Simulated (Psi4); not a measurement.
**Property calculation, with input and output: GeCl2**

- system: GeCl2, SMILES [Cl][Ge][Cl]
- method: PW91/aug-cc-pVQZ, RKS (Psi4 1.11)

The run did not end well. The geometry comes from this level: GFN2-xTB.

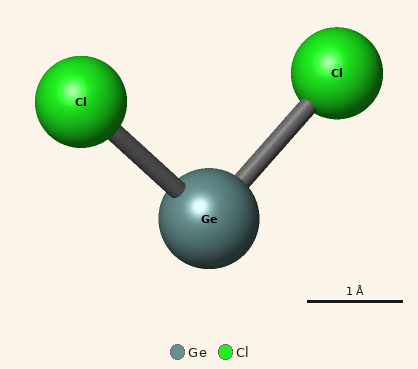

**Figure 1.** The input geometry (ball-and-stick view, seen at an oblique angle). Sticks mark near contacts.

**Input file (input.in)**
```
memory 1.6 GB

molecule {
  0 1
  Ge     0.00924076    -0.01343595    -1.75967517
  Cl     3.11396630    -0.03556465     0.89710968
  Cl    -3.12320706     0.04900060     0.86256549
  units au
  symmetry c1
}

set {
  basis    aug-cc-pVQZ
  scf_type df
  maxiter  3
}

E, wfn = energy("pw91", return_wfn=True)
oeprop(wfn, "MBIS_CHARGES", "LOWDIN_CHARGES", "NO_OCCUPATIONS", "MULLIKEN_CHARGES")
print_variables()
```

Launch command:
```bash
psi4 input.in input.out -n 1
```

**What the program printed**
```
Psi4 1.11 release

   => Loading Basis Set <=

    Name: AUG-CC-PVQZ
    Role: ORBITAL
    Keyword: BASIS

         ---------------------------------------------------------
                                   SCF
                              RKS Reference
                        1 Threads,   1525 MiB Core
         ---------------------------------------------------------

  ==> Geometry <==

    Molecular point group: c1
    Full point group: Cs

    Geometry (in Bohr), charge = 0, multiplicity = 1:

       Center              X                  Y                   Z               Mass
    ------------   -----------------  -----------------  -----------------  -----------------
         GE          -0.006871279513    -1.283248842733     0.000000000000    73.921177761000
         CL          -3.111610653634     1.373611995939     0.000000000000    34.968852682000
         CL           3.126135953590     1.339066817915    -0.000000000000    34.968852682000

  Running in c1 symmetry.

  Rotational constants: A =      0.24042  B =      0.08849  C =      0.06468 [cm^-1]
  Rotational constants: A =   7207.53168  B =   2652.74045  C =   1939.06523 [MHz]
  Nuclear repulsion =  312.606018086892789

  Charge       = 0
  Multiplicity = 1
  Electrons    = 66
  Nalpha       = 33
  Nbeta        = 33

  ==> Algorithm <==

  SCF Algorithm Type is DF.
  DIIS enabled.
  MOM disabled.
  Fractional occupation disabled.
  Guess Type is SAD.
  Energy threshold   = 1.00e-06
  Density threshold  = 1.00e-06
  Integral threshold = 1.00e-12

  ==> Primary Basis <==

  Basis Set: AUG-CC-PVQZ
    Blend: AUG-CC-PVQZ
    Number of shells: 69
    Number of basis functions: 261
    Number of Cartesian functions: 337
    Spherical Harmonics?: true
    Max angular momentum: 4

  ==> DFT Potential <==

   => LibXC <=

    Version 7.1.2

   => Composite Functional: PW91 <=

    PW91 GGA Exchange-Correlation Functional

    Deriv               =              1
    GGA                 =           TRUE
    Meta                =          FALSE

    Exchange Hybrid     =          FALSE
    MP2 Hybrid          =          FALSE

   => Exchange Functionals <=

    1.0000    XC_GGA_X_PW91

   => Correlation Functionals <=

    1.0000    XC_GGA_C_PW91

   => LibXC Density Thresholds  <==

    XC_GGA_C_PW91:  1.00E-12
    XC_GGA_X_PW91:  1.00E-15

   => Molecular Quadrature <=

    Radial Scheme          =       TREUTLER
    Pruning Scheme         =           NONE
    Nuclear Scheme         =       TREUTLER

    Blocking Scheme        =         OCTREE
    BS radius alpha        =              1
    Pruning alpha          =              1
    Radial Points          =             75
    Spherical Points       =            302
    Total Points           =          66892
    Total Blocks           =            594
    Max Points             =            256
    Max Functions          =            260
    Weights Tolerance      =       1.00E-15

   => Loading Basis Set <=

    Name: (AUG-CC-PVQZ AUX)
    Role: JKFIT
    Keyword: DF_BASIS_SCF

  ==> Integral Setup <==

  DFHelper Memory: AOs need 0.342 GiB; user supplied 0.701 GiB.
  SCF_SUBTYPE=INCORE selected. In-core MEM_DF algorithm will be used.
  Using in-core AOs.

  ==> MemDFJK: Density-Fitted J/K Matrices <==

    J tasked:                   Yes
    K tasked:                    No
    wK tasked:                   No
    Memory [MiB]:               717
    Algorithm:                 Core
    Schwarz Cutoff:           1E-12
    Mask sparsity (%):       0.5226
    Fitting Condition:        1E-10

   => Auxiliary Basis Set <=

  Basis Set: (AUG-CC-PVQZ AUX)
    Blend: AUG-CC-PVQZ-JKFIT
    Number of shells: 152
    Number of basis functions: 638
    Number of Cartesian functions: 865
    Spherical Harmonics?: true
    Max angular momentum: 5

  Cached 100.0% of DFT collocation blocks in 0.417 [GiB].

  Minimum eigenvalue in the overlap matrix is 7.5878093781E-05.
  Reciprocal condition number of the overlap matrix is 1.0729023838E-05.
    Using symmetric orthogonalization.

  ==> Pre-Iterations <==

  SCF Guess: Superposition of Atomic Densities via on-the-fly atomic UHF (no occupation information).

   -------------------------
    Irrep   Nso     Nmo
   -------------------------
     A        261     261
   -------------------------
    Total     261     261
   -------------------------

  ==> Iterations <==

                           Total Energy        Delta E     RMS |[F,P]|

   @DF-RKS iter SAD: -2994.47229887861022   -2.99447e+03   0.00000e+00
   @DF-RKS iter   1: -2996.24605021568368   -1.77375e+00   1.02688e-02 DIIS/ADIIS
   @DF-RKS iter   2: -2987.47592788136944    8.77012e+00   3.14719e-02 DIIS/ADIIS
   @DF-RKS iter   3: -2997.57002491972162   -1.00941e+01   3.49502e-03 DIIS/ADIIS

PsiException: Could not converge SCF iterations in 3 iterations.

  Failed to converge.

psi4.driver.p4util.exceptions.SCFConvergenceError: Could not converge SCF iterations in 3 iterations.

Printing out the relevant lines from the Psithon --> Python processed input file:
    """)
    core.IO.set_default_namespace("")
    core.set_global_option("BASIS", "aug-cc-pVQZ")
    core.set_global_option("SCF_TYPE", "df")
    core.set_global_option("MAXITER", 3)
--> E, wfn = energy("pw91", return_wfn=True)
    oeprop(wfn, "MBIS_CHARGES", "LOWDIN_CHARGES", "NO_OCCUPATIONS", "MULLIKEN_CHARGES")
    print_variables()

!-----------------------------------------------------!
!                                                     !
!  Could not converge SCF iterations in 3 iterations. !
!                                                     !
!-----------------------------------------------------!

    Psi4 run time: 0:00:06.62
```

**What the run reported**

| quantity | value |
| --- | --- |
| outcome | not converged |
| hardware | 1 thread of AMD EPYC (Zen 5), 16 GiB of memory available, shared host |
| wall time | 7.5 s |
| peak memory | 1.4 GiB |

**Diagnosis**

Some settings of this run were drawn to be unusual or wrong (maxiter set to 3). The run did not converge: “Could not converge SCF iterations in 3 iterations.” Its last values are not results.
